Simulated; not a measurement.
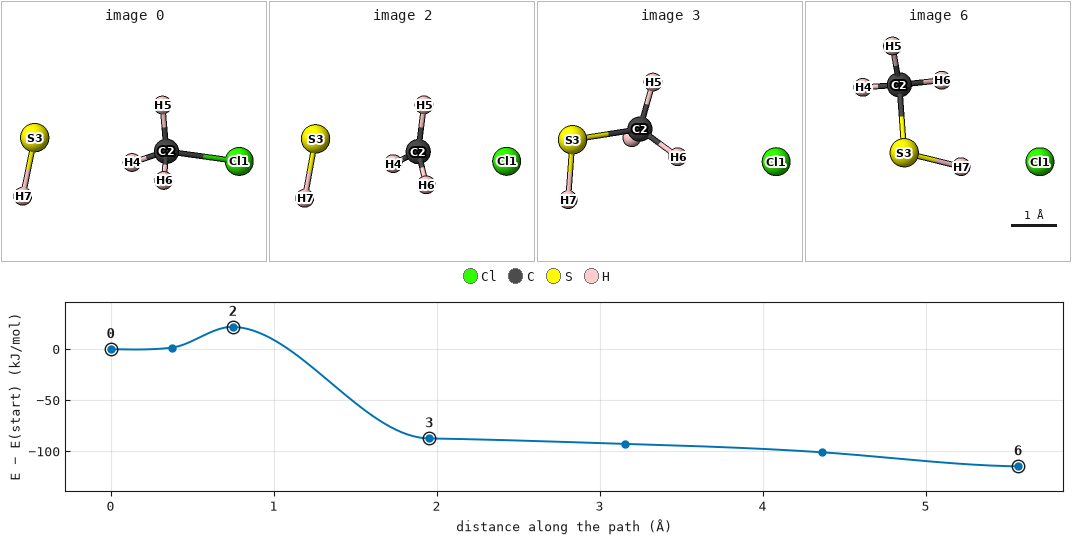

A search for the minimum-energy path of CH4ClS (charge −1), made up of CH3Cl and HS by the nudged elastic band. Images are numbered from 0 (start) to 6 (end). Style: ball-and-stick. Shown at a tilt.

Computed with RKS PBE0-D4/def2-SVPD.

Input
```yaml
crystal:
  periodic: [false, false, false]
  atoms:
    - {symbol: Cl, position_ang: [-1.357673, 0.942781, 2.075105]}
    - {symbol: C, position_ang: [-0.513157, 0.171460, 0.657216]}
    - {symbol: S, position_ang: [1.055734, -1.122437, -1.902613]}
    - {symbol: H, position_ang: [-0.648397, 0.804222, -0.211952]}
    - {symbol: H, position_ang: [-0.956264, -0.802933, 0.487145]}
    - {symbol: H, position_ang: [0.539139, 0.070552, 0.895273]}
    - {symbol: H, position_ang: [1.880517, -0.063544, -2.000175]}
basis:
  gaussian: {orbitals: def2-SVPD}
total_charge: -1
hamiltonian: {xc: pbe0, dispersion: d4}
neb:
  images: 5
  climbing: immediate
  max_iterations: 60
  initial_path: idpp
  final_atoms:
    - {symbol: Cl, position_ang: [0.898053, 1.919388, 1.819956]}
    - {symbol: C, position_ang: [-0.557392, -0.596920, -0.348736]}
    - {symbol: S, position_ang: [1.074568, -0.076219, -0.935478]}
    - {symbol: H, position_ang: [-1.334389, -0.344869, -1.073298]}
    - {symbol: H, position_ang: [-0.578736, -1.672477, -0.161920]}
    - {symbol: H, position_ang: [-0.743993, -0.060468, 0.584169]}
    - {symbol: H, position_ang: [1.241790, 0.831666, 0.115308]}
```

Command:
```bash
dft run in.yaml --threads 2 --pin off --events-out ev --progress --plain --max-ram 4352MiB
```

### What happens along the path, and what is the barrier?

Breaking: Cl1–C2 (1.82 → 2.20 at the top → 3.63 Å). Forming: C2–S3 (3.27 → 2.56 at the top → 1.81 Å). Forward barrier 21.8 kJ/mol, backward barrier 136.4 kJ/mol, with image 2 at the top; the reaction energy is −114.5 kJ/mol. The band converged in 10 iterations. The largest component of the band force went from 2.7 to 0.044 eV/Å. The climbing image converged on the top of the path. Its curvatures weren't checked. The largest force component is 0.29 eV/Å at the start and 0.22 eV/Å at the end; unless such forces sit on atoms held in place, that end is no minimum, and the barrier measured from it can be far off.

Limits of the set-up: the start holds two separate molecules, 3.1 Å apart at their closest, whose relative position is a soft coordinate.

Cost: the run behind this (7 atoms in its input) took 3.8 min of wall time on 2 threads of Intel Xeon Platinum 8259CL. The host was shared with other jobs. The program was a development build.
